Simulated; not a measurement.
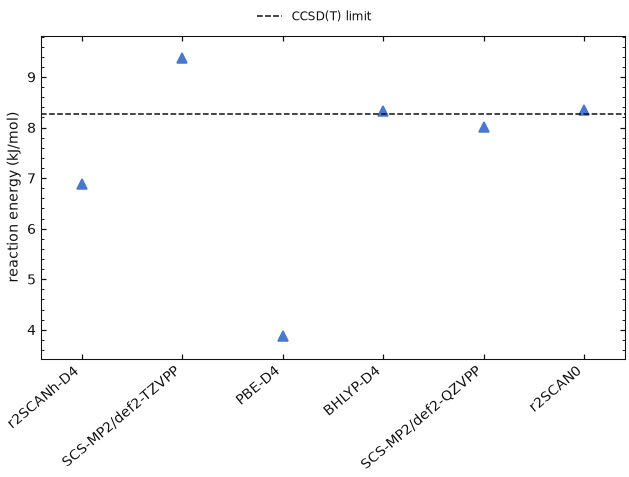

Electronic reaction energy of SnNH₅O ([NH2][SnH2][OH]) + SiNH₄OCl (N[SiH](O)Cl) → SnH₄O₂ ([OH][SnH2][OH]) + SiN₂H₅Cl (N[SiH](N)Cl) (SMILES in brackets) at several levels (functionals in def2-TZVPP unless a basis is named), isolated molecules at PBE0-D4 triple-zeta geometries, minima by their frequencies, no zero-point or thermal terms. The line is frozen-core CCSD(T) at the basis limit (MP2 extrapolated from triple and quadruple zeta, plus CCSD(T) less MP2 in a smaller set). No dispersion term is added to r2SCAN0. The distance of SCS-MP2/def2-TZVPP and SCS-MP2/def2-QZVPP to the limit includes basis error. Core potentials past Kr.

### Which level comes closest to the line (CCSD(T) limit), and which misses most?

Closest BHLYP-D4 (8.3 kJ/mol) and r2SCAN0 (8.4 kJ/mol), against 8.3 kJ/mol; farthest PBE-D4 (3.9 kJ/mol).

### What do zero-point energy and temperature add?

Zero-point change 1.7 kJ/mol; at 298.15 K and 1 bar the CCSD(T) limit plus thermal terms gives an enthalpy of reaction of 8.9 and a free energy of 14.9 kJ/mol (harmonic PBE0-D4 modes, ideal gas).

Caveats: outer-core shells are correlated without core-valence functions, which makes the correlated values less sure; spin-orbit coupling is left out, and with Sn it can shift these values.
